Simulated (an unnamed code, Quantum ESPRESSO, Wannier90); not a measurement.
# zigzag graphene ribbon, 2 chains, no spin: Wannier functions and conductance, part 5 of 5

Aim: a Wannier model and the conductance steps that follow from it, for this wire: zigzag graphene ribbon, 2 chains, no spin.

Quantum ESPRESSO 7.5 and Wannier90 3.1.0; plane-wave DFT, PBE, GBRV ultrasoft pseudopotentials; cross-check by the unnamed code with PAW datasets.

So far. Step 2 (Self-consistent run): The run needed 15 iterations to bring the estimated error under 1e-07 Ry; the largest force on any atom, held or free, is 2.24 eV/Å. Step 6 (Wannier functions and transport): Bands and channels are those of the Wannier model: bands that were not projected, and all outside the frozen window, are missing or only approximate.

## 10. Cross-check with the unnamed code

A second code with its own PAW datasets, on the same atoms.

Level of this step: plane-wave DFT, PBE, unnamed-code PAW (unnamed code).

System of this step: zigzag graphene ribbon, 2 chains, no spin, 2 periods. The cell holds 12 atoms: 4 H and 8 C. Cell: a = 13.020 Å, b = 9.000 Å, c = 4.919 Å, α = 90.0°, β = 90.0°, γ = 90.0°. It derives from C. Vacuum lies along a and b. The structure's axis is c.

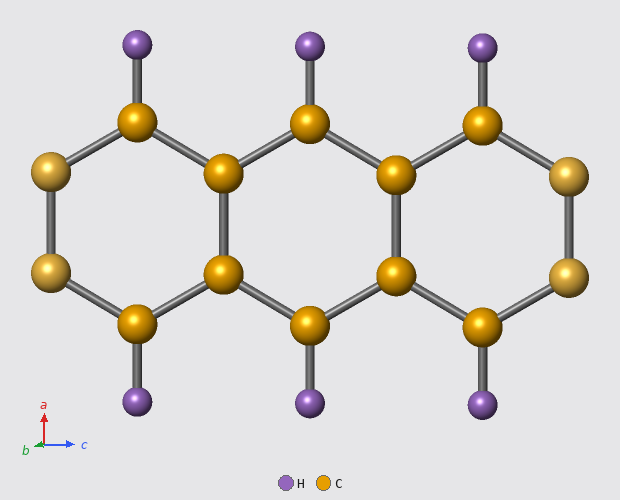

The cell of this step (hydrogen purple, carbon orange). Some periodic images of atoms are drawn too.

Input file input.yaml:

```yaml
crystal:
  lattice:
    - [13.02, 0.0, 0.0]
    - [0.0, 9.0, 0.0]
    - [0.0, 0.0, 4.9190242935]
  atoms:
    - { symbol: H, position: [-0.192780338, 0.0, 0.0] }
    - { symbol: C, position: [-0.10906298, 0.0, 0.0] }
    - { symbol: C, position: [0.10906298, 0.0, 0.0] }
    - { symbol: H, position: [0.192780338, 0.0, 0.0] }
    - { symbol: C, position: [-0.05453149, 0.0, 0.2499999851] }
    - { symbol: C, position: [0.05453149, 0.0, 0.2499999851] }
    - { symbol: H, position: [-0.192780338, 0.0, 0.5] }
    - { symbol: C, position: [-0.10906298, 0.0, 0.5] }
    - { symbol: C, position: [0.10906298, 0.0, 0.5] }
    - { symbol: H, position: [0.192780338, 0.0, 0.5] }
    - { symbol: C, position: [-0.05453149, 0.0, 0.7499999851] }
    - { symbol: C, position: [0.05453149, 0.0, 0.7499999851] }
kpoints:
  mp_grid: { grid: [1, 1, 14] }
hamiltonian:
  xc: pbe
scf:
  occupations: { method: fermi_dirac, width: 0.05 }
  convergence: { dr2_threshold: 1.0e-08 }
output:
  transmission:
    leads: [[0, 0]]
    e_range: [-4.0, 2.0]
    de: 0.05
    kmesh: [1, 1]
    reduced_basis: true
```

The run is started by

```console
$ dft run input.yaml --threads 2 --pin off --max-ram 4096MiB --backend cpu --events-out ev --progress --plain --runs-dir out
```

Numbers of over 12 decimals in the logs are rounded to 6 here.

Log:

```text
Engine: dft, aarch64-unknown-linux-gnu
Pseudopotentials: kind: paw
Pseudopotential: H, paw, valence charge 1, recommended cutoff 420 eV (normal), H.paw
Pseudopotential: C, paw, valence charge 4, recommended cutoff 420 eV (normal), C.paw
Functional definition: PBE
  parameter kappa = 0.804
  parameter beta = 0.066725
  exchange = pbe_x(kappa = kappa, mu = beta*pi^2/3)
  correlation = pbe_c(beta = beta)
Crystal: 12 atoms, lattice volume = 576.411 Å³
Basis set: ecut = 420 eV, 11233 PW (Γ)
Bands: 30, of which v1, the nominal top of the filled ones, is band 18 counted from 1 (17 counted from 0)
Symmetry: 16 space group operations
Space group: Pmmm (ITA 47), of the structure as read, at distance tolerance 8.3e-5 Å
k-points: 8 of 14
Non-local potential: H, projectors of the file, l = 0: 2, l = 1: 1
Non-local potential: C, projectors of the file, l = 0: 2, l = 1: 2, l = 2: 1
PAW form: soft (Blöchl's): semilocal exchange-correlation on the pseudo side does not see the compensation charge
PAW one-centre angular grid: H, 110 points (default); XC on 64 Gauss nodes
PAW one-centre angular grid: C, 110 points (default); XC on 64 Gauss nodes
Initial density: superposition of atomic densities (neutral atoms: chi_scale 0, normalization atom), corrected by the library's trained network
Initial wavefunctions: pseudopotential atomic-orbital guess
Functional: x = pbe(κ = 0.804, μ = 0.219515), c = pbe(β = 0.066725)
SCF iter   1: F=—  HF=-2070.332772 eV  |F-HF|=—  |Δ(HF+E_count)|=         —  Δρ=2.09e-3  dr2=3.76e-2  ethr=1.77e-3  ⟨swp⟩=6.8  Hψ=1309  notcnv=0  defer=16
preconditioner: auto → LDOS  [insulator: Δε(μ)=0.247 eV  Ē_g=13.137 eV  σ=0.050 eV  W_gap=0.84  n_scr=52 (ndim 8)  ℏωp=9.3 eV  f_vac=0.751  D(μ)=0.86/eV (n_scr^D=2)  ε∞_Penn≈1.5  β→1.0]
SCF iter   2: F=—  HF=-2070.336780 eV  |F-HF|=—  |Δ(HF+E_count)|=   4.01e-3  Δρ=1.68e-3  dr2=2.72e-2  ethr=1.05e-4  ⟨swp⟩=3.5  Hψ=532  notcnv=0  defer=46
SCF iter   3: F=—  HF=-2070.329827 eV  |F-HF|=—  |Δ(HF+E_count)|=   6.95e-3  Δρ=4.40e-4  dr2=1.92e-3  ethr=7.56e-5  ⟨swp⟩=2.8  Hψ=385  notcnv=0  defer=46
SCF iter   4: F=—  HF=-2070.329656 eV  |F-HF|=—  |Δ(HF+E_count)|=   1.71e-4  Δρ=6.55e-5  dr2=5.02e-5  ethr=5.34e-6  ⟨swp⟩=2.0  Hψ=370  notcnv=0  defer=46
SCF iter   5: F=—  HF=-2070.329687 eV  |F-HF|=—  |Δ(HF+E_count)|=   3.09e-5  Δρ=1.65e-5  dr2=1.59e-6  ethr=1.40e-7  ⟨swp⟩=2.4  Hψ=388  notcnv=0  defer=46
SCF iter   6: F=—  HF=-2070.329755 eV  |F-HF|=—  |Δ(HF+E_count)|=   6.75e-5  Δρ=4.00e-6  dr2=7.20e-8  ethr=4.43e-9  ⟨swp⟩=2.0  Hψ=366  notcnv=0  defer=46
SCF iter   7: F=-2070.329755 eV  HF=-2070.329755 eV  |F-HF|=3.47e-9  |Δ(HF+E_count)|=   3.98e-7  Δρ=7.75e-7  dr2=6.19e-9  ethr=2.78e-11  ⟨swp⟩=14.8  Hψ=1437  notcnv=0
SCF 1 converged in 7 iterations: F = -2070.329755 eV  dr2 = 6.19e-9
  greatest PAW one-centre occupation: 0.674 electrons in one spin orbital (limit 2), on the C atom at site 11 (counted from 0), in its partial waves of l = 0
transmission: 7 of 42 steps passed
transmission: 14 of 42 steps passed
[...]
transmission: 42 of 42 steps passed
SCF converged after 7 iterations
Free energy (F): -2070.329755 eV
Harris-Foulkes:  -2070.329755 eV  (|F-HF|=3.47e-9)
Internal energy: -2070.321094 eV  (E = F + TS)
E sigma→0 (E₀):  -2070.325425 eV
Entropy (-TS):   -0.008661 eV (-0.722 meV/atom)
Fermi energy:    -2.439856 eV
--- Per-component energies (eV) ---
  E_band       = -396.351127
  E_kinetic    = 776.646407
  E_local      = -6719.838862  (includes V_loc(G=0)·N_el)
  E_nonlocal   = 225.288016
  E_hartree    = 2948.488011
  E_xc         = -417.750392
  E_vxc        = -518.600447  (∫ρ·V_xc dr)
  E_paw        = -796.694871  (= ΣΔE_a)
  E_vpaw       = -56.813937  (= ΣTr[D̂ρ^β])
  E_aug_tail   = -0.005426  (compensation charges beyond the density's cutoff)
  E_ewald      = 1913.546024
  E_smearing   = -0.008661  (= −TS)
  E_closure    = 0.000000  (closes the sum)
  Σ components = -2070.329755   (vs F -2070.329755, Δ=0.00e0)
--- Band table (eV; the first three rows and the last of 8) ---
  k-point 0: bands = [... 14 lower, -6.3489, -6.0603, -4.7855, -2.7553, -2.1338, 0.0836, 0.6251, 0.6989, ... 8 higher]
  k-point 1: bands = [... 14 lower, -6.3216, -6.1567, -4.9635, -2.5614, -2.3189, 0.2992, 0.6525, 0.7041, ... 8 higher]
  k-point 2: bands = [... 14 lower, -6.4330, -6.2395, -5.3677, -2.7390, -2.1121, 0.7165, 0.7344, 0.8092, ... 8 higher]
  k-point 7: bands = [... 14 lower, -7.4212, -7.4212, -5.0300, -5.0300, 0.2763, 0.2763, 1.8830, 1.8830, ... 8 higher]
--- Transmission ---
  basis      : 1021 plane waves across, 7 finite elements along
  points     : 1, standing for a mesh of 1 x 1
  energies   : 121 from -4.000000 to 2.000000 eV about the Fermi level, 0.050000 eV apart; the leads are filled to 0.000000 eV, and channels, transmission and decay are at 0.000000 eV
  crystal 0  : C8H4, at the sites [0, 0], period 4.9190 Å: whole cells are its period
    offset         : up to 0.0000 Å between an atom of the period and one for which it stands
    channels       : 2.000000e0 a spin
    conductance    : none, the energies end too early or step too widely for 300 K: set another output.transmission.e_range or a lower de, or, where they end at an eighth of basis.ecutwfc, a higher one
```

Wall time 2.8 min (2 threads of Arm Neoverse V2, shared host); peak memory 0.82 GiB.

This step gave:

- free energy: -2070.3298 eV
- energy at zero smearing: -2070.3254 eV
- smearing term TS: 0.008661 eV
- Fermi energy: -2.440 eV
- symmetry operations: 16
- lead channels at the Fermi level, one spin: 2

Per spin. The open channels by energy, zero at the Fermi level:

```tsv
energy (eV)	open channels
-4.000	2
-3.500	2
-3.000	2
-2.500	2
-2.000	1
-1.500	1
-1.000	1
-0.500	1
0.000	2
0.500	1
1.000	1
1.500	1
2.000	1
```

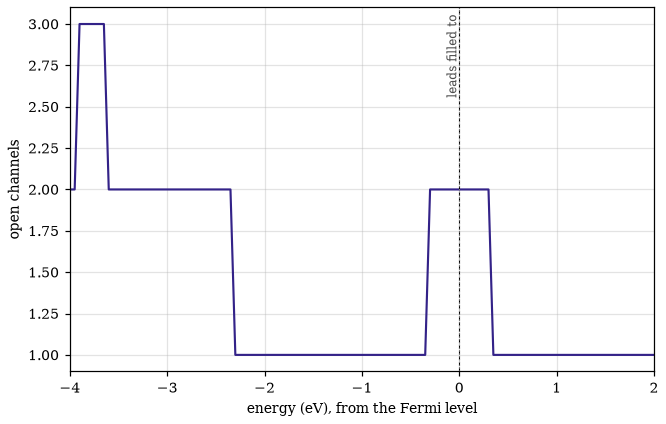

Open channels, plotted against energy.

## 11. The arithmetic

2 channels × 77.48 µS = 155 µS, a two-terminal resistance of 12.906/2 = 6.45 kΩ whatever the wire's length, as long as nothing scatters.

## 12. What came out

```
open channels at the Fermi level, per spin : 2
total spread                               : 9.74 Å²
gauge-invariant spread                     : 8.53 Å²
largest band misfit in the frozen window   : 8.8e-4 eV
channels at the Fermi level by unnamed     : 2
```

**Reading.** The wire offers 2 channels per spin at the Fermi level. Between -2 and 0.8 eV the channel count from Wannier functions equals that from the unnamed code's layer matching at 96 % of the energies; outside the frozen window the Wannier bands are not held to the plane-wave ones. Each plane-wave level in the frozen window has a Wannier level within 0.01 eV; this test doesn't see extra bands that a model may add. The wire is perfect, so the conductance only counts bands: each channel, with its partner of the other spin, carries G₀ = 2e²/h. It was run without spin polarisation, which was not tested. It is as built, with forces up to 2.2 eV/Å; relaxing the bonds would move the band edges.

[Logs are printed without paths, hosts, clocks, repeated set-up lines and the standing remarks that a program may print on its own settings, such as how far it seeks lower states.]

[Hosts, paths, dates, database ids (printed as entryN), source tags and the programs' standing remarks are cut or masked in the printed files.]

[Maps of the electrostatic potential energy from the unnamed code leave out the sawtooth potential of an applied field or a dipole correction, so their vacuum need not be flat; planar profiles and work functions include it.]
